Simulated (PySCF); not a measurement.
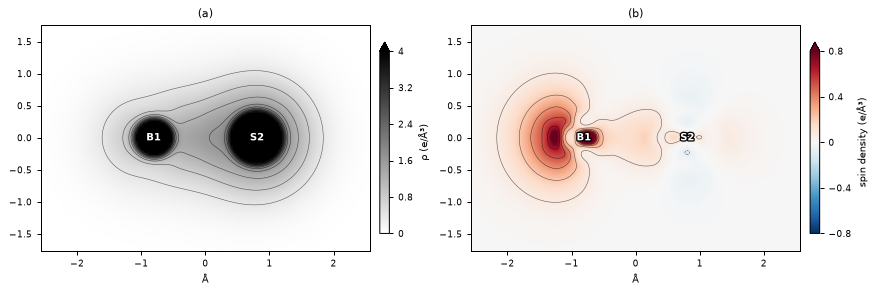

Figure 1: BS (doublet). (a) electron density; (b) spin density (α minus β) on a plane that holds the molecular axis.

All numbers below come from PBE0/def2-TZVP, non-relativistic Hamiltonian with scalar-relativistic core potentials where named, at a bond length of 1.609 Å in PySCF 2.14.0.

Q: Describe what can be read from this map.

A:
- The section cuts through B and S sites.
- B–S (1.61 Å): the density is about 1.6 e/Å³ at the midpoint.
- The unpaired spin (1 electron) lies mostly on B1 (about 1.0), in electrons by Hirshfeld's partition.
